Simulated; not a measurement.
Run report: C2H5NO, nudged elastic band

The run: nudged elastic band of C2H5NO. Method and program: RKS B3LYP-D4/def2-SVP.

It belongs to a series of runs on one base structure; here: band between the two ends. Figures and captions count atoms from 1; the log counts them from 0 in places.

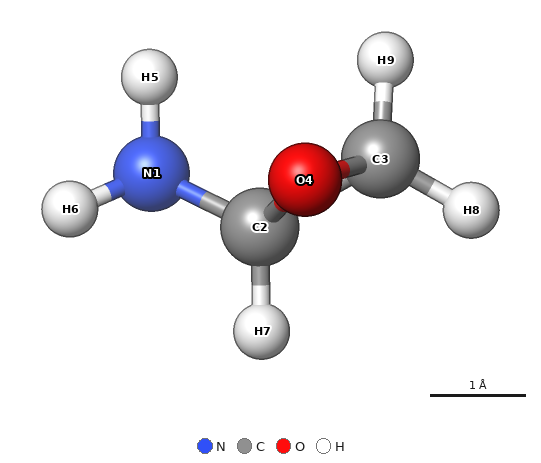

*The input geometry (ball-and-stick view, seen at a tilt; atoms are numbered from 1 in the order of the input).*

Bond lengths as drawn: C–C 1.46 Å, C–H 1.10 Å, C–N 1.41 Å, C–O 1.43 to 1.44 Å and H–N 1.02 Å.

Key numbers:

```tsv
quantity	value
outcome	converged
highest image above the start	0.177 eV
highest image above the end	0.039 eV
hardware	1 thread of Arm Neoverse V1, 24 GiB of memory available, shared host
wall time	2.8 min
peak memory	0.15 GiB
```

Notes:

Whether the highest image is a saddle point, and of what order, was not checked.

The input:
```yaml
crystal:
  periodic: [false, false, false]
  atoms:
    - { symbol: "N", position_ang: [-0.927482, 0.939702, -0.379907] }
    - { symbol: C, position_ang: [0.23756, 0.393194, 0.202075] }
    - { symbol: C, position_ang: [0.394612, -1.044187, 0.423479] }
    - { symbol: O, position_ang: [1.156165, -0.379848, -0.587364] }
    - { symbol: H, position_ang: [-1.355706, 0.295799, -1.043825] }
    - { symbol: H, position_ang: [-0.722283, 1.807616, -0.874315] }
    - { symbol: H, position_ang: [0.732065, 1.089998, 0.893004] }
    - { symbol: H, position_ang: [0.960386, -1.419332, 1.287904] }
    - { symbol: H, position_ang: [-0.386917, -1.729141, 0.061849] }
basis:
  gaussian: { orbitals: def2-SVP }
hamiltonian:
  xc: b3lyp
  dispersion: d4
neb:
  order_check: false
  images: 5
  f_tol: 0.05
  max_iterations: 60
  initial_path: idpp
  final_atoms:
    - { symbol: "N", position_ang: [-0.62583843, 1.02333063, -0.75369236] }
    - { symbol: C, position_ang: [0.34696229, 0.39878546, 0.07207289] }
    - { symbol: C, position_ang: [0.35267656, -1.02581075, 0.4670911] }
    - { symbol: O, position_ang: [1.20300813, -0.51630504, -0.56803366] }
    - { symbol: H, position_ang: [-1.19987626, 0.34743334, -1.25524439] }
    - { symbol: H, position_ang: [-1.23144803, 1.64520408, -0.2211555] }
    - { symbol: H, position_ang: [0.84533436, 1.12354275, 0.73500247] }
    - { symbol: H, position_ang: [0.86398534, -1.36599935, 1.37925098] }
    - { symbol: H, position_ang: [-0.46640395, -1.67638012, 0.12760847] }
```

Launched with:
```bash
dft run input.yaml --threads 1 --pin off --max-ram 2048MiB --backend cpu --events-out ev --progress --plain --runs-dir out
```

The program's output:
```
Engine: dft, aarch64-unknown-linux-gnu
Functional definition: B3LYP
  parameter a0 = 0.2
  parameter ax = 0.72
  parameter ac = 0.81
  exchange = (1 - a0 - ax)*slater_x + ax*b88_x + a0*exact_x
  correlation = (1 - ac)*vwn_rpa_c + ac*lyp_c
911 factors; integrals over basis functions are off by at most 2.4e-4 eV
mean field evaluation 1: about -5681.2085 eV, gradient 5.2e1 eV
mean field evaluation 2: about -5678.5476 eV, gradient 6.4e1 eV
mean field evaluation 4: about -5686.9195 eV, gradient 3.4e0 eV
mean field evaluation 8: about -5686.9384 eV, gradient 2.7e-2 eV
mean field -5686.93841132 eV, -208.9911318709 hartree, gradient 5.1e-5 eV, S^2 0.000000; 0 other end points of the search recorded, 0 dependent functions left out
the calculation of the forces begins
reference -5686.93860942 eV, -208.9911391506 hartree; 16, 16 occupied and 65, 65 virtual orbitals, 911 factors
911 factors; integrals over basis functions are off by at most 6.5e-4 eV
mean field evaluation 16: about -5677.6208 eV, gradient 6.6e1 eV
mean field -5686.80193629 eV, -208.9861165059 hartree, gradient 5.2e-5 eV, S^2 0.000000; 0 other end points of the search recorded, 0 dependent functions left out
[... from here on the field's lines of each further geometry are left out, up to the last ...]
NEB iter   1: max|band force component| = 8.592e-1 eV/Å  barrier→ = 0.2363 eV  barrier← = 0.0990 eV  Δτ_max = 0.0410 Å  (165 SCF iters)
NEB iter   2: max|band force component| = 2.277e-1 eV/Å  barrier→ = 0.1965 eV  barrier← = 0.0591 eV  CI = image 3  Δτ_max = 0.0750 Å  (121 SCF iters)
NEB iter   3: max|band force component| = 2.570e-1 eV/Å  barrier→ = 0.1957 eV  barrier← = 0.0583 eV  CI = image 3  Δτ_max = 0.0294 Å  (120 SCF iters)
NEB iter   4: max|band force component| = 1.743e-1 eV/Å  barrier→ = 0.1926 eV  barrier← = 0.0553 eV  CI = image 3  Δτ_max = 0.0378 Å  (120 SCF iters)
NEB iter   5: max|band force component| = 7.393e-2 eV/Å  barrier→ = 0.1894 eV  barrier← = 0.0521 eV  CI = image 3  Δτ_max = 0.0755 Å  (120 SCF iters)
NEB iter   6: max|band force component| = 1.002e-1 eV/Å  barrier→ = 0.1842 eV  barrier← = 0.0469 eV  CI = image 3  Δτ_max = 0.0378 Å  (121 SCF iters)
NEB iter   7: max|band force component| = 6.518e-2 eV/Å  barrier→ = 0.1821 eV  barrier← = 0.0448 eV  CI = image 3  Δτ_max = 0.0378 Å  (120 SCF iters)
NEB iter   8: max|band force component| = 6.596e-2 eV/Å  barrier→ = 0.1803 eV  barrier← = 0.0430 eV  CI = image 3  Δτ_max = 0.0754 Å  (121 SCF iters)
NEB iter   9: max|band force component| = 4.783e-2 eV/Å  barrier→ = 0.1777 eV  barrier← = 0.0404 eV  CI = image 3  Δτ_max = 0.0754 Å  (118 SCF iters)
NEB iter  10: max|band force component| = 2.683e-1 eV/Å  barrier→ = 0.1771 eV  barrier← = 0.0398 eV  CI = image 3  Δτ_max = 0.0378 Å  (25 SCF iters)
NEB iter  11: max|band force component| = 1.715e-1 eV/Å  barrier→ = 0.1773 eV  barrier← = 0.0400 eV  CI = image 3  Δτ_max = 0.0449 Å  (122 SCF iters)
NEB iter  12: max|band force component| = 5.156e-2 eV/Å  barrier→ = 0.1766 eV  barrier← = 0.0393 eV  CI = image 3  Δτ_max = 0.0119 Å  (120 SCF iters)
the calculation of the forces begins
reference -5686.79380637 eV, -208.9858177369 hartree; 16, 16 occupied and 65, 65 virtual orbitals, 911 factors
911 factors; integrals over basis functions are off by at most 2.9e-4 eV
mean field evaluation 448: about -5677.6372 eV, gradient 6.7e1 eV
mean field -5686.76260447 eV, -208.9846710882 hartree, gradient 3.9e-5 eV, S^2 0.000000; 1 other end points of the search recorded, 0 dependent functions left out
the calculation of the forces begins
reference -5686.76279753 eV, -208.9846781831 hartree; 16, 16 occupied and 65, 65 virtual orbitals, 911 factors
NEB iter  13: max|band force component| = 7.766e-3 eV/Å  barrier→ = 0.1766 eV  barrier← = 0.0393 eV  CI = image 3  Δτ_max = 0.0000 Å  (243 SCF iters)
```

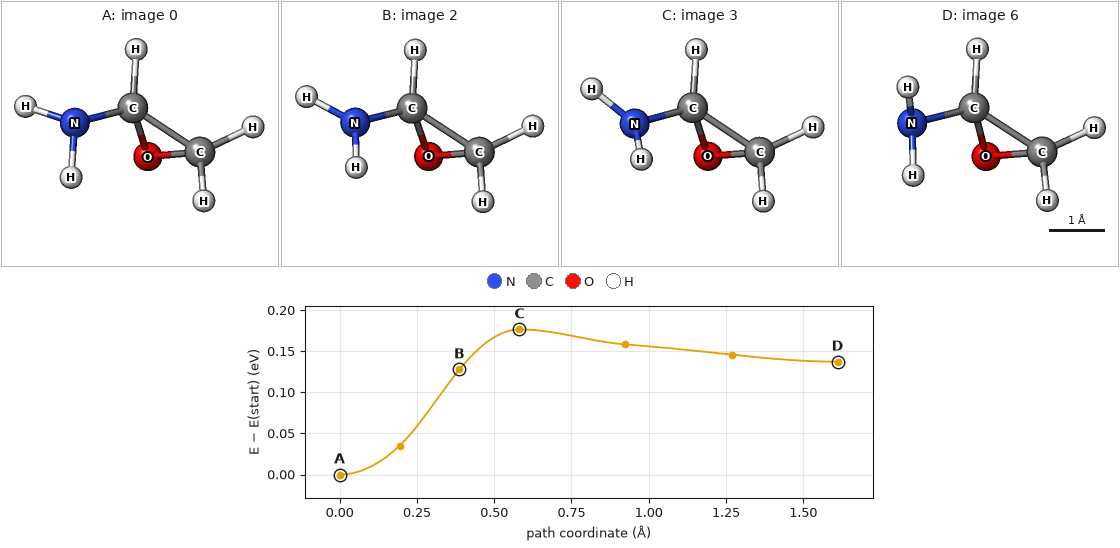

*Images of the last band (counted from 0; ball-and-stick, seen at a tilt) above the energy along the path; the line is a cubic interpolation that uses the forces.*

The highest image is number 3, 0.177 eV above the start and 0.039 eV above the end (the climbing image); the end lies 0.137 eV above the start. The path is 1.61 Å long. The band converged in 13 iterations.

```
Total energy: -5686.95951145 eV, -208.9919072862 hartree
Atom 0 at    -0.710779     0.892640    -0.692213 Å, force     0.004271     0.004484     0.005203 eV/Å
Atom 1 at     0.298606     0.373997     0.117624 Å, force    -0.003919    -0.003805    -0.000893 eV/Å
Atom 2 at     0.371964    -1.048107     0.462878 Å, force    -0.000939    -0.001773     0.004495 eV/Å
Atom 3 at     1.300984    -0.494032    -0.458164 Å, force     0.005972     0.000765    -0.004550 eV/Å
Atom 4 at    -1.535094     0.348229    -0.898182 Å, force     0.000091     0.001321    -0.000975 eV/Å
Atom 5 at    -0.773851     1.888903    -0.834282 Å, force    -0.002441    -0.000668    -0.002996 eV/Å
Atom 6 at     0.737821     1.102044     0.814650 Å, force    -0.002777     0.000500    -0.001174 eV/Å
Atom 7 at     0.772760    -1.373032     1.434835 Å, force     0.000748    -0.001500    -0.000228 eV/Å
Atom 8 at    -0.374012    -1.736842     0.035753 Å, force    -0.001005     0.000676     0.001117 eV/Å
Dipole moment:    -0.504661     0.198359     0.223277 e Å
this run last wrote the band of iteration 13 to [file]; this run last wrote the band within `neb.f_tol` of iteration 9 to [file]
```

The last band as extended XYZ (Å, eV, eV/Å):
```
9
Properties=species:S:1:pos:R:3:forces:R:3 image=0 energy=-5687.13593
N    -0.9275    0.9397   -0.3799    0.0008   0.0009  -0.0053
C     0.2376    0.3932    0.2021   -0.0142   0.0003   0.0027
C     0.3946   -1.0442    0.4235    0.0074   0.0047  -0.0052
O     1.1562   -0.3798   -0.5874   -0.0024  -0.0047   0.0010
H    -1.3557    0.2958   -1.0438    0.0038  -0.0003   0.0069
H    -0.7223    1.8076   -0.8743    0.0020   0.0010  -0.0014
H     0.7321    1.0900    0.8930    0.0014  -0.0006   0.0006
H     0.9604   -1.4193    1.2879   -0.0008  -0.0025  -0.0003
H    -0.3869   -1.7291    0.0618    0.0021   0.0013   0.0009
9
Properties=species:S:1:pos:R:3:forces:R:3 image=1 energy=-5687.10089
N    -0.8752    0.9387   -0.4339   -0.1276   0.0436   0.1902
C     0.2651    0.3872    0.1696   -0.0414   0.0166   0.0535
C     0.3939   -1.0455    0.4323   -0.0109   0.0086   0.0038
O     1.2226   -0.4237   -0.5484   -0.0997   0.0467  -0.0611
H    -1.4465    0.3073   -0.9854    0.1408  -0.0261  -0.1110
H    -0.7383    1.8338   -0.8941    0.0920  -0.0824  -0.1023
H     0.7523    1.0918    0.8568    0.0118  -0.0051   0.0363
H     0.8814   -1.4017    1.3517    0.0700  -0.0134  -0.0485
H    -0.3669   -1.7341    0.0343   -0.0351   0.0116   0.0391
9
Properties=species:S:1:pos:R:3:forces:R:3 image=2 energy=-5687.00804
N    -0.7965    0.9180   -0.5472   -0.1746   0.0686   0.3080
C     0.2862    0.3793    0.1403   -0.0193   0.0074   0.0540
C     0.3871   -1.0476    0.4469   -0.0009   0.0059  -0.0015
O     1.2732   -0.4662   -0.5038   -0.0648   0.0249  -0.0630
H    -1.5080    0.3234   -0.9443    0.1012  -0.0526  -0.1630
H    -0.7616    1.8734   -0.8707    0.0944  -0.0416  -0.1595
H     0.7512    1.0965    0.8301    0.0325  -0.0089   0.0303
H     0.8224   -1.3863    1.3990    0.0506  -0.0130  -0.0311
H    -0.3655   -1.7367    0.0326   -0.0191   0.0093   0.0258
9
Properties=species:S:1:pos:R:3:forces:R:3 image=3 energy=-5686.95932
N    -0.7108    0.8926   -0.6922    0.0043   0.0045   0.0052
C     0.2986    0.3740    0.1176   -0.0039  -0.0038  -0.0009
C     0.3720   -1.0481    0.4629   -0.0009  -0.0018   0.0045
O     1.3010   -0.4940   -0.4582    0.0060   0.0008  -0.0046
H    -1.5351    0.3482   -0.8982    0.0001   0.0013  -0.0010
H    -0.7739    1.8889   -0.8343   -0.0024  -0.0007  -0.0030
H     0.7378    1.1020    0.8146   -0.0028   0.0005  -0.0012
H     0.7728   -1.3730    1.4348    0.0007  -0.0015  -0.0002
H    -0.3740   -1.7368    0.0358   -0.0010   0.0007   0.0011
9
Properties=species:S:1:pos:R:3:forces:R:3 image=4 energy=-5686.97752
N    -0.6137    0.9097   -0.8335    0.0080   0.0037  -0.0118
C     0.3278    0.3671    0.0705    0.0044   0.0016  -0.0062
C     0.3349   -1.0398    0.4954   -0.0033  -0.0032   0.0010
O     1.2890   -0.5524   -0.4444   -0.0022  -0.0036   0.0015
H    -1.4407    0.3407   -0.9867    0.0051  -0.0015  -0.0054
H    -0.8700    1.8692   -0.6319   -0.0124  -0.0019   0.0185
H     0.7640    1.1180    0.7451    0.0031   0.0017  -0.0032
H     0.7251   -1.3376    1.4801   -0.0007   0.0031   0.0022
H    -0.4280   -1.7211    0.0882   -0.0019   0.0003   0.0033
9
Properties=species:S:1:pos:R:3:forces:R:3 image=5 energy=-5686.99004
N    -0.5638    0.9559   -0.8545    0.0046   0.0061  -0.0017
C     0.3510    0.3694    0.0556    0.0027   0.0006  -0.0009
C     0.2980   -1.0253    0.5308   -0.0028   0.0017   0.0029
O     1.2361   -0.6052   -0.4635   -0.0052  -0.0044  -0.0039
H    -1.2980    0.3235   -1.1644    0.0152  -0.0029  -0.0194
H    -0.9770    1.8113   -0.4950   -0.0168  -0.0072   0.0193
H     0.8303    1.1218    0.6999    0.0068   0.0006  -0.0044
H     0.7215   -1.3172    1.5031    0.0027   0.0013   0.0002
H    -0.5097   -1.6803    0.1708   -0.0071   0.0043   0.0078
9
Properties=species:S:1:pos:R:3:forces:R:3 image=6 energy=-5686.99861
N    -0.5773    1.0130   -0.8054   -0.0040  -0.0004   0.0037
C     0.3623    0.3880    0.0576    0.0015  -0.0009   0.0008
C     0.3072   -1.0166    0.5156    0.0011  -0.0040  -0.0048
O     1.1865   -0.5882   -0.5320   -0.0022   0.0016   0.0015
H    -1.1736    0.3387   -1.2825    0.0017  -0.0022  -0.0012
H    -1.1621    1.6817   -0.3076    0.0037  -0.0019   0.0013
H     0.8834    1.1214    0.6930    0.0003  -0.0021  -0.0011
H     0.7963   -1.3355    1.4474   -0.0017   0.0065   0.0013
H    -0.5343   -1.6486    0.1967   -0.0004   0.0034  -0.0015
```
